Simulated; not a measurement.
# Layer-resolved density of states of 1T-BiSeBr monolayer

The density of states of 1T-BiSeBr monolayer, projected onto the atoms of each layer (PBE-D3(BJ), 12 × 12 k-points in the plane). Symbols along the top name the layers, the dashed line is the valence edge. The brightest or darkest 1 % of values share one colour.

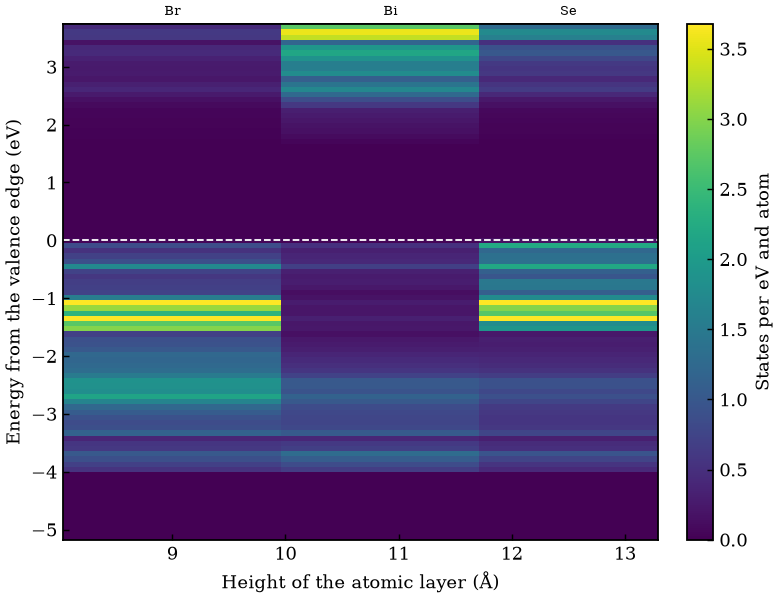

On this mesh of k-points the gap is 1.66 eV, and no layer has states in it. In the top 1 eV of the valence band the Se layer at 12.5 Å has the most states per atom (1.37 per eV), in the lowest 1 eV of the conduction band the Bi layer at 10.9 Å (0.47). Only some of the empty bands were computed, so the map stops below the last of them and may lack states near its top. Spin–orbit coupling is left out. Whether such a sheet can be made isn't tested here.

Run time: 28 s on 2 threads of Intel Xeon at 2.50GHz (Skylake/Cascade Lake), shared host (SCF, bands and DOS, PBE-D3(BJ), BiSeBr, 3 atoms, k-mesh 12×12×1, cutoff 420 eV).
